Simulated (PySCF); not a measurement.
Input file:

```
{"job": {"kind": "nmr", "xc": "PBE0", "basis": "pcSseg-1", "pop": false}, "charge": 0, "multiplicity": 1}
C     -2.548600     0.079700    -0.029400
C     -1.083700    -0.308800     0.111000
N     -0.314900     0.292600    -0.964300
C      1.078200    -0.086600    -1.016700
C      1.889600     0.416700     0.152200
F      2.221900     1.723600     0.099400
C      2.194400    -0.276900     1.241000
F      1.903700    -1.567300     1.374700
F      2.838700     0.168500     2.311000
H     -3.144400    -0.425000     0.726000
H     -2.674100     1.153600     0.090900
H     -2.910900    -0.201900    -1.014000
H     -0.720400    -0.019200     1.111800
H     -0.976800    -1.393600     0.018100
H     -0.408200     1.303800    -0.939500
H      1.508800     0.329800    -1.931600
H      1.139700    -1.176800    -1.051500
```

Command:

```sh
OMP_NUM_THREADS=1 python probes_run.py task.json out
```

Geometry: GFN2-xTB, NEB image 0 of 0 to 8.

All numbers below come from PySCF, PBE0/pcSseg-1, SCF density, gas phase, non-relativistic.

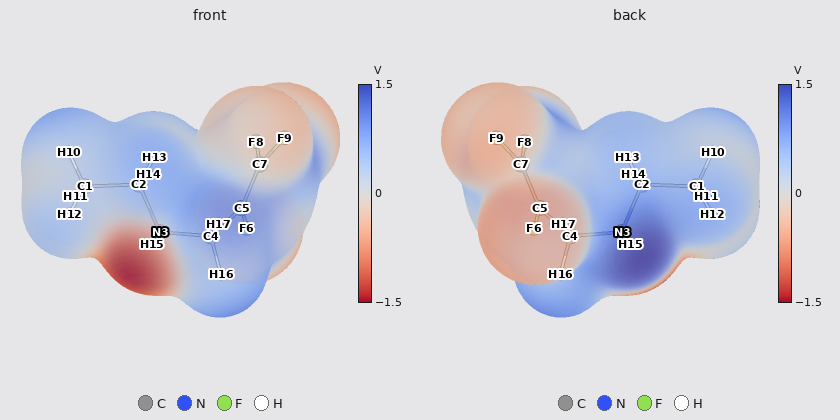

C$_{5}$H$_{8}$F$_{3}$N (SMILES CCNCC(F)=C(F)F). The electrostatic potential painted on the density surface at 0.002 e/bohr³, seen from the front and from behind; the colour scale runs from red (negative) to blue (positive).

Which sites attract a positive test charge, and which a negative one?

Answer. A positive charge is drawn to the negative regions and a negative charge to the positive ones. The most negative region (about −1.4 V) lies over N3, the most positive (about +1.4 V) over H15. N3 is a likely acceptor of a hydrogen bond.

Timing: the PBE0/pcSseg-1 NMR shielding run behind this (17 atoms in its input) took 51 s (wall time) on one thread (processor not recorded).
